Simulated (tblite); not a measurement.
## C$_{3}$H$_{10}$F$_{3}$NSi$_{2}$: geometry relaxation (part 1 of 2)

- system: C$_{3}$H$_{10}$F$_{3}$NSi$_{2}$, SMILES CCN[SiH2][SiH2]C(F)(F)F
- method: GFN2-xTB geometry optimisation, gas phase (tblite 0.8.0)

It belongs to a series of runs on one base structure; here: constitutional isomer.

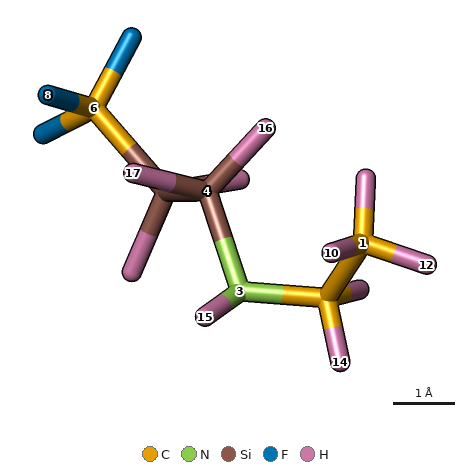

The input geometry (stick view, seen at a tilt; atoms are numbered from 1 in the order of the input).

## Input
```
{"job": {"kind": "relax", "xc": "GFN2-xTB", "basis": "xTB"}, "charge": 0, "multiplicity": 1}
C      2.934000     0.528500    -0.315700
C      2.189400    -0.767300    -0.063600
N      1.111800    -0.663100     0.873700
Si    -0.182400     0.476700     0.352100
Si    -2.020700    -0.658100    -0.273100
C     -3.568400     0.360400    -0.138500
F     -4.628900    -0.499300     0.109500
F     -3.397600     1.226100     0.947800
F     -3.809800     1.109800    -1.251600
H      3.290700     0.961900     0.653900
H      2.374200     1.240600    -0.938200
H      3.849800     0.235600    -0.882400
H      1.865500    -1.213700    -1.028200
H      2.942000    -1.481700     0.368300
H      1.371500    -0.561600     1.873300
H      0.244300     1.426000    -0.636200
H     -0.592200     1.234000     1.552700
H     -1.854300    -1.035500    -1.709100
H     -2.128900    -1.910000     0.497800
```

The first line tells a small driver script what to run in tblite; the rest is the geometry in Å.

Machine: 1 CPU thread, shared host.

Command:
```bash
OMP_NUM_THREADS=1 python <driver script> task.json out
```

## What the program printed
```
step      E/eV     max force
  0    -873.14961    2.953
  1    -873.51039    1.434
  2    -873.68174    1.016
  3    -873.77232    0.699
  4    -873.82247    0.475
  5    -873.84462    0.339
  6    -873.87264    0.350
  7    -873.89278    0.364
  8    -873.90901    0.347
  9    -873.92146    0.275
 10    -873.93258    0.251
 11    -873.94100    0.284
 12    -873.94713    0.208
 13    -873.95110    0.157
 14    -873.95415    0.143
 15    -873.95783    0.205
 16    -873.96200    0.239
 17    -873.96574    0.185
 18    -873.96879    0.156
 19    -873.97156    0.170
 20    -873.97427    0.146
 21    -873.97713    0.149
 22    -873.98008    0.123
 23    -873.98306    0.159
 24    -873.98643    0.183
 25    -873.99073    0.180
 26    -873.99607    0.180
 27    -874.00168    0.172
 28    -874.00647    0.164
 29    -874.01035    0.133
 30    -874.01390    0.145
 31    -874.01698    0.144
 32    -874.01905    0.101
 33    -874.02022    0.065
 34    -874.02104    0.060
 35    -874.02196    0.081
 36    -874.02298    0.075
 37    -874.02392    0.072
 38    -874.02479    0.082
 39    -874.02581    0.083
 40    -874.02736    0.117
 41    -874.02963    0.167
 42    -874.03242    0.158
 43    -874.03522    0.159
 44    -874.03802    0.155
 45    -874.04101    0.155
 46    -874.04471    0.195
 47    -874.04817    0.134
 48    -874.05015    0.124
 49    -874.05164    0.099
 50    -874.05318    0.112
 51    -874.05486    0.119
 52    -874.05676    0.138
 53    -874.05864    0.125
 54    -874.06109    0.139
 55    -874.06357    0.152
 56    -874.06654    0.149
 57    -874.06865    0.139
 58    -874.07019    0.081
 59    -874.07133    0.094
 60    -874.07255    0.091
 61    -874.07392    0.105
 62    -874.07483    0.065
 63    -874.07552    0.047
 64    -874.07600    0.052
 65    -874.07644    0.066
 66    -874.07681    0.056
 67    -874.07717    0.053
 68    -874.07754    0.041
 69    -874.07796    0.064
 70    -874.07844    0.056
 71    -874.07894    0.038
 72    -874.07932    0.038
 73    -874.07968    0.044
 74    -874.08023    0.056
 75    -874.08082    0.074
 76    -874.08134    0.063
 77    -874.08175    0.046
 78    -874.08221    0.044
 79    -874.08286    0.057
 80    -874.08369    0.077
 81    -874.08442    0.067
 82    -874.08486    0.036
 83    -874.08510    0.036
 84    -874.08536    0.034
 85    -874.08574    0.043
 86    -874.08621    0.046
 87    -874.08662    0.051
 88    -874.08687    0.072
 89    -874.08721    0.064
 90    -874.08762    0.050
 91    -874.08851    0.053
 92    -874.08889    0.045
 93    -874.08939    0.042
 94    -874.08974    0.040
 95    -874.09029    0.050
 96    -874.09085    0.049
 97    -874.09140    0.052
 98    -874.09188    0.048
 99    -874.09237    0.056
100    -874.09292    0.074
101    -874.09348    0.067
102    -874.09398    0.042
103    -874.09445    0.054
104    -874.09496    0.064
105    -874.09538    0.056
106    -874.09592    0.038
107    -874.09647    0.059
108    -874.09683    0.056
109    -874.09725    0.046
110    -874.09767    0.040
111    -874.09799    0.040
112    -874.09835    0.052
113    -874.09902    0.073
114    -874.09995    0.068
115    -874.10103    0.070
116    -874.10196    0.065
117    -874.10266    0.057
118    -874.10322    0.051
119    -874.10365    0.044
120    -874.10376    0.073
121    -874.10420    0.044
122    -874.10450    0.042
123    -874.10513    0.046
124    -874.10584    0.047
125    -874.10661    0.052
126    -874.10712    0.049
127    -874.10737    0.053
128    -874.10769    0.045
129    -874.10821    0.040
130    -874.10883    0.063
131    -874.10937    0.049
132    -874.10975    0.055
133    -874.11018    0.053
134    -874.11050    0.048
135    -874.11077    0.047
136    -874.11097    0.036
137    -874.11118    0.029
138    -874.11140    0.031
139    -874.11158    0.023
140    -874.11170    0.027
141    -874.11180    0.023
142    -874.11194    0.031
143    -874.11211    0.036
144    -874.11226    0.030
145    -874.11236    0.018
146    -874.11243    0.017
147    -874.11250    0.017
148    -874.11259    0.022
149    -874.11269    0.024
150    -874.11280    0.020
151    -874.11290    0.021
152    -874.11297    0.018
153    -874.11303    0.023
154    -874.11309    0.022
155    -874.11314    0.015
156    -874.11319    0.015
157    -874.11324    0.013
158    -874.11327    0.014
159    -874.11331    0.014
160    -874.11334    0.014
161    -874.11337    0.012
162    -874.11339    0.008
```

## Trajectory as extended XYZ (Å, eV, eV/Å), 12 of the 163 frames kept, from step=0 to step=162
```
19
Properties=species:S:1:pos:R:3:forces:R:3 step=0 energy=-873.14961
C     2.9340    0.5285   -0.3157    1.4660   0.0300  -0.2570
C     2.1894   -0.7673   -0.0636    1.1700  -0.9480   0.4080
N     1.1118   -0.6631    0.8737   -1.8900   1.2510   0.0910
Si   -0.1824    0.4767    0.3521    0.8400  -0.5280   1.7140
Si   -2.0207   -0.6581   -0.2731    1.8910  -2.0170  -1.0360
C    -3.5684    0.3604   -0.1385   -0.8480   0.3650   0.5290
F    -4.6289   -0.4993    0.1095    0.5510   1.6070  -0.2080
F    -3.3976    1.2261    0.9478   -0.9980  -0.6970  -1.1800
F    -3.8098    1.1098   -1.2516   -0.3530  -0.4480   1.1550
H     3.2907    0.9619    0.6539   -0.5700  -0.1230  -0.9320
H     2.3742    1.2406   -0.9382    0.2790  -0.2280   0.5880
H     3.8498    0.2356   -0.8824   -0.4970   0.4670   0.2800
H     1.8655   -1.2137   -1.0282   -0.2110   0.3250   0.5940
H     2.9420   -1.4817    0.3683   -0.5070   0.2900  -0.3060
H     1.3715   -0.5616    1.8733    0.1210  -0.1000  -1.2050
H     0.2443    1.4260   -0.6362    0.1690   0.4360  -0.4030
H    -0.5922    1.2340    1.5527    0.3010   0.0830  -0.0200
H    -1.8543   -1.0355   -1.7091   -0.4690   0.0240   0.3310
H    -2.1289   -1.9100    0.4978   -0.4440   0.2100  -0.1420
19
Properties=species:S:1:pos:R:3:forces:R:3 step=15 energy=-873.95783
C     3.0412    0.4918   -0.3316    0.0550   0.0080   0.0040
C     2.2242   -0.7672   -0.0500    0.0310  -0.0100  -0.0060
N     1.1119   -0.5098    0.8420    0.0020  -0.0420  -0.0060
Si   -0.1901    0.5486    0.4400    0.0400  -0.0540   0.1480
Si   -1.9234   -0.7696   -0.3281   -0.1270  -0.1360  -0.0860
C    -3.5409    0.3008   -0.1261   -0.0350   0.0570   0.0320
F    -4.6589   -0.4170    0.0953    0.0320  -0.0210  -0.0280
F    -3.4560    1.1701    0.9127   -0.0170  -0.0020   0.0040
F    -3.7949    1.0608   -1.2123    0.0070   0.0190  -0.0150
H     3.3253    0.9613    0.6078    0.0220   0.0050  -0.0210
H     2.4349    1.1922   -0.8993    0.0910   0.0300   0.0260
H     3.9424    0.2746   -0.8992   -0.0290  -0.0940   0.0060
H     1.8334   -1.1675   -0.9894   -0.0610   0.0380  -0.0040
H     2.8560   -1.5391    0.3982    0.0270   0.0200  -0.0040
H     1.4062   -0.5381    1.8061    0.0000   0.0820  -0.0270
H     0.1953    1.5163   -0.5885   -0.0180   0.1490  -0.1270
H    -0.4900    1.3182    1.6513   -0.0430  -0.0300   0.0310
H    -2.0207   -1.1411   -1.7499    0.0180   0.0150   0.0470
H    -2.3056   -1.9761    0.4136    0.0070  -0.0360   0.0240
19
Properties=species:S:1:pos:R:3:forces:R:3 step=29 energy=-874.01035
C     3.1669    0.4479   -0.3366   -0.0040  -0.0750  -0.0140
C     2.2061   -0.7130   -0.0766   -0.0370  -0.0580   0.0760
N     1.1419   -0.3758    0.8390   -0.0750   0.0430   0.0530
Si   -0.2640    0.5402    0.4559   -0.0110   0.1200  -0.0390
Si   -1.9624   -0.8437   -0.3186    0.0170   0.0970   0.0890
C    -3.5517    0.2808   -0.1234   -0.0390  -0.0160  -0.0350
F    -4.6948   -0.4189    0.0138   -0.0110  -0.0350  -0.0390
F    -3.5168    1.1215    0.9395    0.0740  -0.0480  -0.0130
F    -3.7268    1.0739   -1.2037   -0.0080   0.0290  -0.0080
H     3.5317    0.8651    0.6012   -0.0890  -0.0460  -0.0070
H     2.6681    1.2358   -0.8963    0.0370  -0.0330   0.0330
H     4.0250    0.0901   -0.8971    0.0150   0.0430  -0.1120
H     1.7578   -1.0597   -1.0121    0.0120   0.1200   0.0040
H     2.7591   -1.5534    0.3522    0.0880  -0.0560  -0.0080
H     1.5023   -0.2462    1.7721    0.0530   0.0070  -0.0040
H    -0.0232    1.6150   -0.5307    0.0110  -0.0230   0.0170
H    -0.6020    1.1856    1.7298   -0.0420  -0.0200  -0.0050
H    -2.0513   -1.1984   -1.7406   -0.0040  -0.0130  -0.0020
H    -2.3756   -2.0376    0.4250    0.0130  -0.0350   0.0160
19
Properties=species:S:1:pos:R:3:forces:R:3 step=44 energy=-874.03802
C     3.1743    0.3893   -0.3506    0.0240   0.0060   0.0550
C     2.1435   -0.7060   -0.0832    0.0260   0.0400  -0.0100
N     1.1505   -0.2847    0.8791   -0.0300  -0.0950  -0.0620
Si   -0.2690    0.6048    0.4852   -0.0040  -0.0490  -0.0880
Si   -1.9204   -0.8336   -0.3046    0.0050   0.0440   0.0290
C    -3.5450    0.2516   -0.1687    0.0430  -0.0710   0.0100
F    -4.6806   -0.4708   -0.1197    0.0010  -0.0190   0.0120
F    -3.5378    1.0070    0.9584   -0.0690   0.0180  -0.0420
F    -3.7074    1.1187   -1.1932    0.0840  -0.0160   0.0570
H     3.6145    0.7253    0.5844    0.0110  -0.0180   0.1070
H     2.6902    1.2470   -0.8121    0.0720  -0.0570  -0.0850
H     3.9810    0.0221   -0.9790   -0.0910   0.0340  -0.1210
H     1.6344   -0.9676   -1.0142   -0.0100  -0.0100   0.0430
H     2.6502   -1.6031    0.2937   -0.0330   0.0260  -0.0070
H     1.5877   -0.0946    1.7668   -0.0190   0.0220   0.0570
H    -0.0187    1.6886   -0.4855   -0.0300   0.0270  -0.0090
H    -0.6693    1.1944    1.7586   -0.0040   0.0680   0.1080
H    -1.9908   -1.2623   -1.7059    0.0230  -0.0020  -0.0380
H    -2.2968   -2.0169    0.4830    0.0000   0.0530  -0.0170
19
Properties=species:S:1:pos:R:3:forces:R:3 step=59 energy=-874.07133
C     3.1754    0.2955   -0.3854   -0.0150  -0.0110   0.0220
C     2.0300   -0.6693   -0.0924    0.0260  -0.0110   0.0190
N     1.1245   -0.1600    0.9120    0.0250  -0.0040   0.0020
Si   -0.2940    0.7412    0.5484    0.0030  -0.0490   0.0090
Si   -1.8259   -0.8056   -0.2542    0.0470  -0.0440   0.0170
C    -3.5009    0.1702   -0.2037   -0.0630   0.0430  -0.0060
F    -4.5959   -0.5912   -0.3837   -0.0160   0.0030  -0.0250
F    -3.6873    0.8148    0.9726   -0.0260   0.0030   0.0200
F    -3.5495    1.1307   -1.1541   -0.0390   0.0320  -0.0270
H     3.7740    0.4395    0.5136   -0.0010   0.0280  -0.0580
H     2.7706    1.2582   -0.6918    0.0800  -0.0330  -0.0360
H     3.8149   -0.1033   -1.1707   -0.0430   0.0760   0.0340
H     1.4575   -0.8514   -1.0050   -0.0080  -0.0230   0.0320
H     2.4467   -1.6246    0.2482   -0.0370  -0.0310   0.0040
H     1.6194    0.0697    1.7606    0.0240  -0.0180  -0.0150
H    -0.0893    1.8548   -0.4001   -0.0220   0.0250   0.0050
H    -0.6846    1.2956    1.8476    0.0040   0.0180  -0.0100
H    -1.8300   -1.2865   -1.6446    0.0350   0.0130   0.0350
H    -2.1654   -1.9690    0.5753    0.0240  -0.0170  -0.0210
19
Properties=species:S:1:pos:R:3:forces:R:3 step=74 energy=-874.08023
C     3.1819    0.2576   -0.4122    0.0370   0.0310  -0.0100
C     2.0089   -0.6619   -0.0868    0.0200   0.0190   0.0100
N     1.1420   -0.1061    0.9260   -0.0360  -0.0050   0.0420
Si   -0.2990    0.7713    0.5962    0.0010   0.0180   0.0380
Si   -1.8108   -0.7884   -0.2155   -0.0150  -0.0220  -0.0250
C    -3.5171    0.1536   -0.2270   -0.0100   0.0060   0.0140
F    -4.5837   -0.6220   -0.4995    0.0330   0.0010  -0.0150
F    -3.7851    0.7454    0.9622    0.0080  -0.0250  -0.0030
F    -3.5382    1.1529   -1.1385   -0.0010  -0.0090  -0.0150
H     3.8252    0.3703    0.4589   -0.0180   0.0130  -0.0070
H     2.8134    1.2399   -0.6977    0.0030   0.0030  -0.0190
H     3.7760   -0.1475   -1.2273   -0.0200  -0.0130   0.0020
H     1.4119   -0.8325   -0.9849   -0.0070  -0.0250   0.0020
H     2.3932   -1.6290    0.2583   -0.0130  -0.0260  -0.0020
H     1.6595    0.1198    1.7619    0.0040   0.0060  -0.0200
H    -0.1464    1.8968   -0.3494    0.0160   0.0110  -0.0090
H    -0.6692    1.3369    1.8986    0.0160  -0.0380  -0.0200
H    -1.7346   -1.2662   -1.6056   -0.0040   0.0380   0.0200
H    -2.1376   -1.9815    0.5751   -0.0130   0.0170   0.0150
```

Run time: the GFN2-xTB geometry optimisation behind this (19 atoms in its input) took 1.5 s (wall time) on one thread of Arm Neoverse V1, with a peak memory of 0.18 GiB. The machine was shared, so the time is rough.
